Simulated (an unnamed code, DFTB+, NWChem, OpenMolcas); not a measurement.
## Errors in the dipole moment

10 molecules with oxygen; the dipole moment in D, computed less measured. Shapes, held fixed at every level: PBE0-D4/def2-TZVP. No vibrational averaging. Dipoles are compared by magnitude; molecules under 1 D, whose direction can flip, are left out. Programs: unnamed code, DFTB+ 25.1, NWChem 7.3.0, OpenMolcas 26.06. A level may come from different programs for different species; with the same settings they agree closely. Measured values: NIST CCCBDB.

Levels: A = DFTB1; B = HF/def2-SVP; C = B3LYP/6-31G* (Cartesian functions); D = PBE0/def2-SVP.

| molecule | measured | A | B | C | D |
| --- | --- | --- | --- | --- | --- |
| H2O (water) | 1.85 | +0.28 | +0.28 | +0.22 | +0.15 |
| SO2 (sulfur dioxide) | 1.63 | +0.93 | +0.66 | +0.08 | +0.12 |
| H2CO (formaldehyde) | 2.33 | +1.38 | +0.40 | -0.19 | -0.14 |
| C2H2O (ethenone) | 1.42 | -0.49 | +0.26 | -0.01 | -0.07 |
| CH4O (methanol) | 1.70 | +0.49 | +0.18 | -0.03 | -0.03 |
| C2H4O (oxirane) | 1.89 | +1.82 | +0.47 | +0.01 | +0.04 |
| C3H3NO (oxazole) | 1.50 | +1.10 | +0.02 | +0.05 | +0.05 |
| C3H6O (oxetane) | 1.94 | +1.15 | +0.36 | +0.01 | +0.03 |
| C3H6O (propylene oxide) | 2.01 | +1.87 | +0.37 | -0.08 | -0.04 |
| C3H6O (acetone) | 2.88 | +2.21 | +0.40 | -0.09 | -0.01 |

(1) Sum up the errors.

Answers

(1) 
| level | kind | mean error | mean absolute error | worst case |
| --- | --- | --- | --- | --- |
| DFTB1 | semi-empirical | +1.074 | 1.172 | C3H6O (acetone) |
| HF/def2-SVP | Hartree–Fock | +0.340 | 0.340 | SO2 |
| B3LYP/6-31G* (Cartesian functions) | global hybrid | -0.003 | 0.077 | H2O |
| PBE0/def2-SVP | global hybrid | +0.010 | 0.068 | H2O |

On this set PBE0/def2-SVP has the smallest mean absolute error and DFTB1 the largest. DFTB1 is too high in 9 of 10; HF/def2-SVP is too high in 10 of 10. The smallest two are near a tie. The set is small.

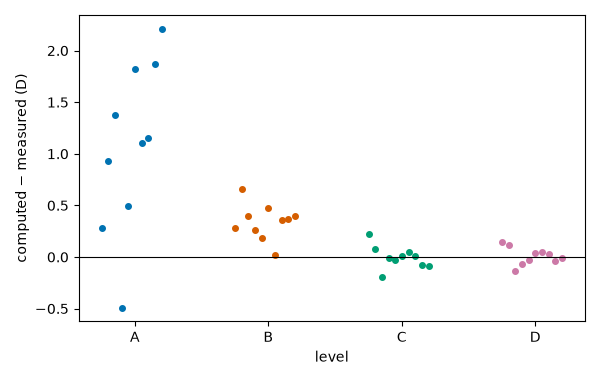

Errors of each level, one point a molecule.

Cost: PBE0-D4/def2-TZVP vibrational analysis in the unnamed code (9 runs, 3 to 10 atoms), 0.8 s to 3.2 min each on 2 threads. The times give a sense of scale. Some hosts were shared, so the times are rough. The unnamed code was a development build.
